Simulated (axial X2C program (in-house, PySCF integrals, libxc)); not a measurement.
## Relativistic diatomic calculation for InRb⁻

- system: InRb⁻, single determinant with Ω = 1/2.
- method: M06, two-component X2C with atomic mean-field Coulomb and Gaunt terms, In dyall-av3z, Rb dyall-av3z (cores contracted) (axial X2C program (in-house, PySCF integrals, libxc))

### Input
```
{"zs": [49, 37], "q": -1, "bas": ["dyall-av3z", "dyall-av3z"], "levels": ["PBE0", "HF", "M06", "BP86"], "cc": false, "r0": 3.52, "npts": 10, "nst": 2, "ntry": 6}
```

The line is the task of a batch: nuclear charges, charge, bases, the levels to run, a first guess of the distance and further settings. This report covers M06 with spin-orbit coupling. The log is that of the reference distance 3.879 Å.

The run was one of a batch that the task file lists, launched with:
```bash
python <driver script> task.json out
```

### The program's output
```
two-component X2C + atomic mean field  M06
basis functions 229  fitting functions 1230  grid points 5809
iter        total energy     max residual
   1      -8858.612599518     1.76e-01
   2      -8858.625414440     9.26e-03
   3      -8858.627994283     2.66e-02
   4      -8858.629994173     1.53e-02
   5      -8858.632193632     1.66e-02
   6      -8858.633472008     1.01e-02
   7      -8858.633909488     2.53e-03
   8      -8858.634047868     2.82e-03
   9      -8858.634113125     1.08e-03
  10      -8858.634155794     7.65e-04
  11      -8858.634178876     7.93e-04
  12      -8858.634198361     3.29e-04
  13      -8858.634210410     2.54e-04
  14      -8858.634220360     3.48e-04
  15      -8858.634228026     2.16e-04
  16      -8858.634233614     1.29e-04
  17      -8858.634236605     1.39e-04
  18      -8858.634237603     5.86e-05
  19      -8858.634238118     3.79e-05
  20      -8858.634238437     4.13e-05
  21      -8858.634238575     2.47e-05
  22      -8858.634238639     1.87e-05
  23      -8858.634238675     1.48e-05
  24      -8858.634238694     8.60e-06
  25      -8858.634238703     5.27e-06
converged
one-electron -12723.53511204  Coulomb 3885.06990313  exact exchange -69.73325405  xc functional -193.28015355  nuclear repulsion 247.33134401  atomic mean-field constant -4.48696621
```

### The points of the curve

| R (Å) | E (hartree) | dipole (D; origin at the first atom, positive when the second is positive) | highest filled (eV) | lowest empty (eV) |
| --- | --- | --- | --- | --- |
| 3.646 | −8858.634440 | −9.92 | 0.35 | 0.56 |
| 3.763 | −8858.634504 | −10.38 | 0.35 | 0.55 |
| 3.879 | −8858.634239 | −10.87 | 0.34 | 0.55 |
| 4.015 | −8858.633644 | −11.43 | 0.33 | 0.54 |
| 4.151 | −8858.632828 | −11.99 | 0.32 | 0.53 |

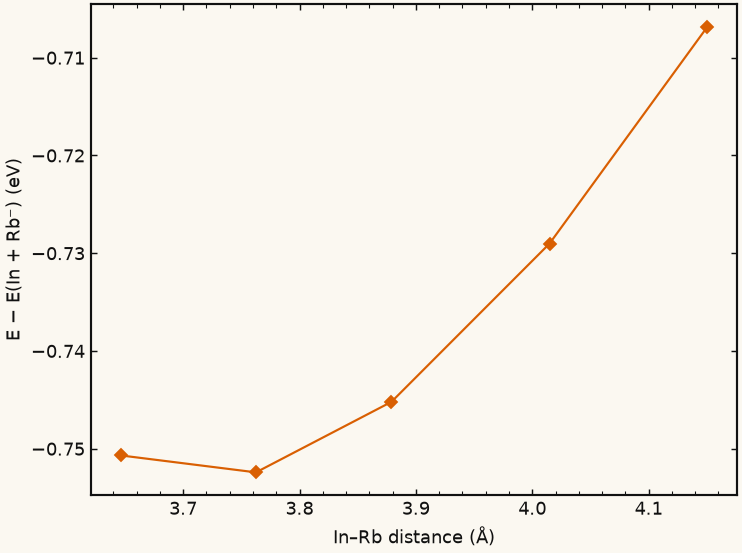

Energy at 5 bond lengths, for one set of occupations held fixed; the line joins the points. The lowest point is at 3.76 Å; the points are too few or too rough near it for spectroscopic constants. The lowest point lies 0.75 eV below In + Rb⁻.

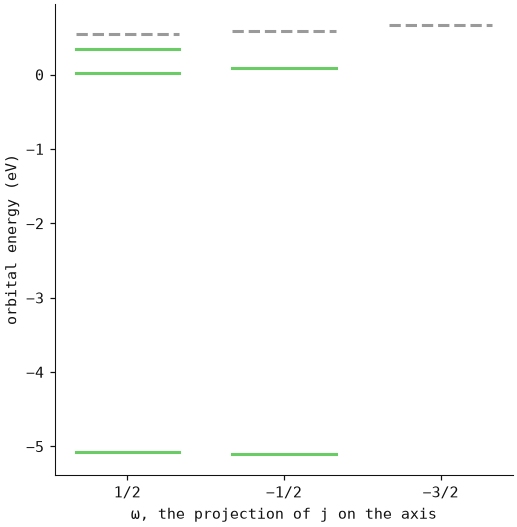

Orbital energies near the frontier at 3.88 Å, filled (solid) and empty (dashed). The highest filled spinor (1/2; 53 % In p, 29 % Rb s) lies at 0.34 eV, the lowest empty one (1/2; 90 % Rb p, 8 % Rb s) at 0.55 eV. A filled level above zero is held only by the finite basis .

### Key numbers

| quantity | value |
| --- | --- |
| outcome | converged; a filled level lies above zero |
| hardware | 1 thread of Arm Neoverse N1, 98 GiB of memory available, shared host |
| wall time | 41 s |
| peak memory | 0.58 GiB |

### Notes

The highest filled level (M06, up to 0.35 eV) lies above zero. That is common for anions, where the functional's self-interaction leaves the outer electrons unbound; only the finite basis holds them, so such levels depend on it. Caveats: 5 of the 10 points asked for were kept.
